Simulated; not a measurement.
**Single-point calculation of WO₃**

The run: single-point calculation of WO₃. Method and program: RKS wB97X-D/def2-TZVP.

The geometry comes from this level: PBE0-D4/def2-TZVP.

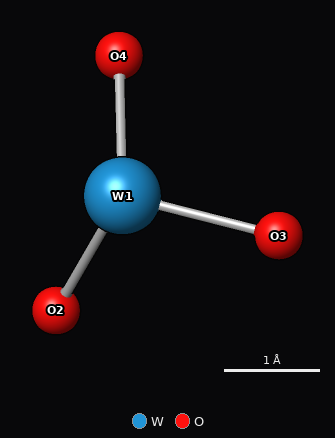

**Figure 1.** The structure (ball-and-stick view, seen at a tilt; atoms are numbered from 1 in the order of the input). Sticks mark near contacts. Bond lengths as drawn: O–W 1.72 Å.

The input
```yaml
crystal:
  periodic: [false, false, false]
  atoms:
    - {symbol: W, position_ang: [0.414269, -0.219689, -0.026093]}
    - {symbol: O, position_ang: [0.503601, 1.168056, 0.978562]}
    - {symbol: O, position_ang: [-0.799154, -1.245968, 0.620071]}
    - {symbol: O, position_ang: [-0.118717, 0.297601, -1.572540]}
basis:
  gaussian: {orbitals: def2-TZVP}
hamiltonian: {xc: {name: wB97X-D}}
scf: {lower_state_search: off}
output: {forces: true}
```

Run as:
```bash
dft run in.yaml --threads 4 --pin off --events-out ev --progress --plain --max-ram 3916MiB
```

Output
```
Error: YAML parse error: error: line 10 column 19: hamiltonian.xc: no functional is named "wB97X-D"; the names, which are not case-sensitive, are SVWN5, SPW92, PBE, PBE0, PBEsol, revPBE, revPBE0, RPBE, rPW86-PBE, HSE06, wPBEh, LC-wPBE, HISS, HF, BLYP, B3LYP, B3LYP5, BHLYP, CAM-B3LYP, r2SCAN, r2SCANh, r2SCAN0, r2SCAN50, B97, wB97, wB97X, wB97X-V, B97M-V, wB97M-V, B2PLYP, B2GP-PLYP, PBE0-DH, PBE-QIDH
  --> <input>:10:19
   |
 8 | basis:
 9 |   gaussian: {orbitals: def2-TZVP}
10 | hamiltonian: {xc: {name: wB97X-D}}
   |                   ^ hamiltonian.xc: no functional is named "wB97X-D"; the names, which are not case-sensitive, are SVWN5, SPW92, PBE, PBE0, PBEsol, revPBE, revPBE0, RPBE, rPW86-PBE, HSE06, wPBEh, LC-wPBE, HISS, HF, BLYP, B3LYP, B3LYP5, BHLYP, CAM-B3LYP, r2SCAN, r2SCANh, r2SCAN0, r2SCAN50, B97, wB97, wB97X, wB97X-V, B97M-V, wB97M-V, B2PLYP, B2GP-PLYP, PBE0-DH, PBE-QIDH
11 | scf: {lower_state_search: off}
12 | output: {forces: true}
   |
```

Outcome

```json
{"quantity": "outcome", "value": "refused by the program"}
{"quantity": "hardware", "value": "4 threads of Arm Neoverse V2, 23 GiB of memory available, shared host"}
```

A setting was made wrong on purpose: method. The program refused the input: “YAML parse error: error: line 10 column 19: hamiltonian.xc: no functional is named "wB97X-D" …”

Cost: the run behind this (4 atoms in its input) lasted 0.05 s of wall time on 4 threads of Arm Neoverse V2. The machine was shared with other jobs. The program was a development build.
